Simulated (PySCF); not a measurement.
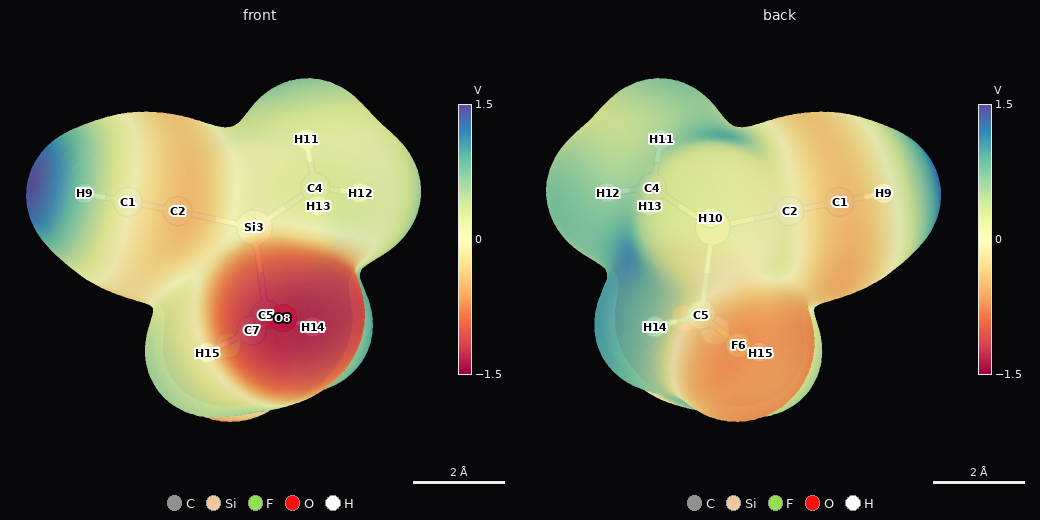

*C₅H₇FOSi. The electrostatic potential painted on the density surface at 0.001 e/bohr³, seen from the front and from behind; red is negative and blue positive.*

Geometry: GFN2-xTB.

All numbers below come from PBE0/def2-SVPD, SCF density, gas phase (PySCF).

Input file:

```
{"job": {"kind": "uv", "xc": "PBE0", "basis": "def2-SVPD", "nstates": 8, "ntriplets": 3}, "charge": 0, "multiplicity": 1}
C     -1.195103     2.555304    -0.765518
C     -0.485388     1.583935    -0.771590
Si     0.575266     0.069603    -0.761883
C      1.939170     0.166356     0.546382
C     -0.617025    -1.402179    -0.259471
F     -1.502892    -1.632944    -1.294672
C     -1.333915    -1.029154     0.972502
O     -0.835548    -0.980644     2.068164
H     -1.812926     3.407391    -0.757497
H      1.022906    -0.247126    -2.121874
H      2.513287     1.081991     0.445499
H      2.630812    -0.668459     0.466343
H      1.511978     0.146359     1.546323
H     -0.032102    -2.315345    -0.128902
H     -2.382936    -0.727099     0.794282
```

Launched as:

```sh
OMP_NUM_THREADS=1 python probes_run.py task.json out
```

Which sites attract a positive test charge, and which a negative one?

Answer. A positive charge is drawn to the negative regions and a negative charge to the positive ones. The most negative region (about −1.4 V) lies over O8, the most positive (about +1.4 V) over H9. O8 is a likely acceptor of a hydrogen bond.

How polar is the molecule by this calculation?

Answer. Its dipole moment is 1.72 D.

Time and hardware: the TDDFT PBE0/def2-SVPD run behind this (15 atoms in its input) needed 52 s (wall time) on one thread of Arm Neoverse V1, with a peak memory of 1 GiB. The host was shared with other jobs.
